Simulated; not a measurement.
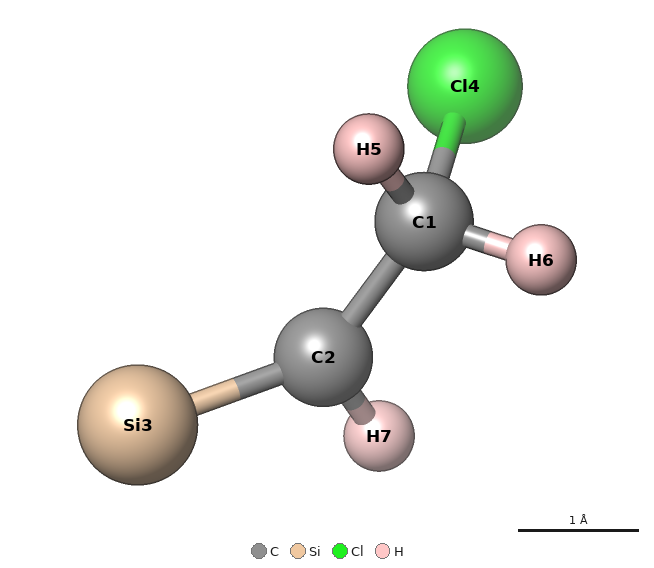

Orthographic view. Depth is shown by fading: the farther an atom, the more it takes the colour of the background. The computed structure is the end point of a PBE0-D4/def2-TZVP optimisation. No frequency run is at hand to confirm it as a minimum.

Give the distance matrix in Å.

```tsv
atom	C1	C2	Si3	Cl4	H5	H6	H7
C1	0.00						
C2	1.48	0.00					
Si3	2.95	1.71	0.00				
Cl4	1.81	2.74	4.18	0.00			
H5	1.09	2.15	3.12	2.35	0.00		
H6	1.09	2.14	3.67	2.34	1.77	0.00	
H7	2.18	1.10	2.34	3.03	3.09	2.51	0.00
```

Run time: the PBE0-D4/def2-TZVP run behind this (7 atoms in its input) took 33 s of wall time on 2 threads of AMD EPYC 9R45. The host was shared with other jobs. The program was a development build.
